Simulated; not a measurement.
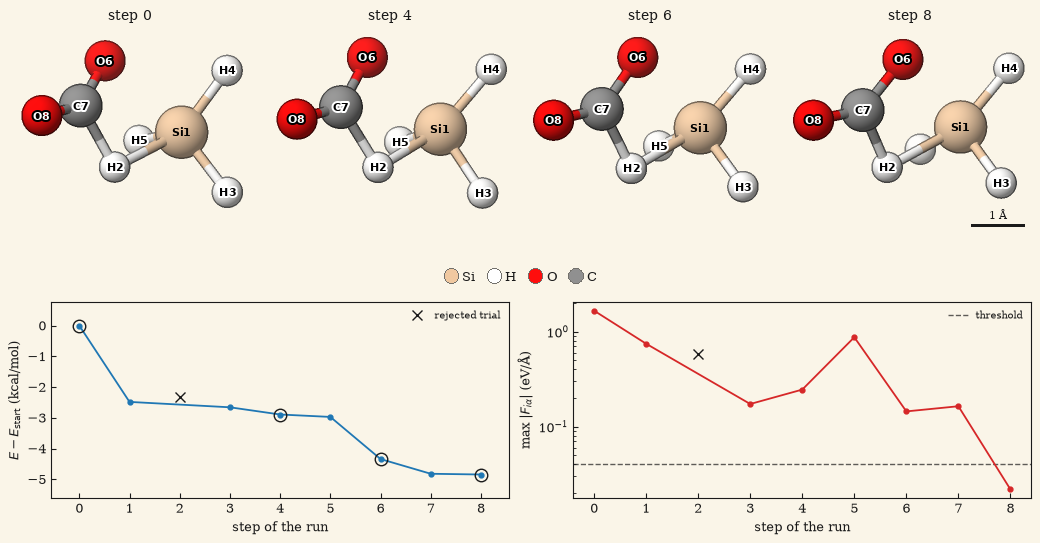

Frames of a constrained relaxation of CH4O2Si, marked on the history of the run. A ball-and-stick model, seen from a free direction.

The reaction that was planned forms Si1–O6, H2–C7 and breaks Si1–H2 (atoms numbered from 1 in input order).

Level of theory: RKS PBE0-D4/def2-SVP. (held fixed: the distance between atoms 1 (Si) and 6 (O), the distance between atoms 2 (H) and 7 (C), the distance between atoms 1 (Si) and 2 (H), counting from 1; force threshold 0.04 eV/Å; at most 150 steps)

Q: What happens along the run?

A: O6 moves most after the best rigid fit: 0.61 Å. By element the largest moves are O 0.61 Å, H 0.47 Å, C 0.12 Å, Si 0.10 Å. Near-neighbour distances that change, for instance: O6–C7 1.213 → 1.266 Å, Si1–H5 1.447 → 1.486 Å, Si1–H4 1.459 → 1.492 Å, Si1–H3 1.473 → 1.487 Å. Among the angles between lasting bonds that change: H2–Si1–H4 132.6° → 155.1°, H2–Si1–H5 94.1° → 82.9°, H4–Si1–H5 117.5° → 109.4°. Over 7 accepted moves (8 points after the start) the energy falls by 4.84 kcal/mol. Largest force component left free by the constraints: 1.7 eV/Å at the start, 0.022 eV/Å at the end. The line search rejected the trial step at point 2 of the run, counted from 0. Cost: 15 s on 2 threads of Arm Neoverse V1 (shared host). From step 0 to 4: H4 moves most (0.17 Å), energy −2.89 kcal/mol. From step 4 to 6: O6 moves most (0.33 Å), energy −1.45 kcal/mol. From step 6 to 8: O6 moves most (0.16 Å), energy −0.50 kcal/mol.

| step | E − E(0), kcal/mol | largest force component, eV/Å | note |
| --- | --- | --- | --- |
| 0 | 0.00 | 1.6669 |  |
| 1 | -2.48 | 0.7472 |  |
| 2 | -2.31 | 0.5829 | rejected |
| 3 | -2.66 | 0.1730 |  |
| 4 | -2.89 | 0.2456 |  |
| 5 | -2.97 | 0.8750 |  |
| 6 | -4.34 | 0.1446 |  |
| 7 | -4.82 | 0.1639 |  |
| 8 | -4.84 | 0.0218 |  |
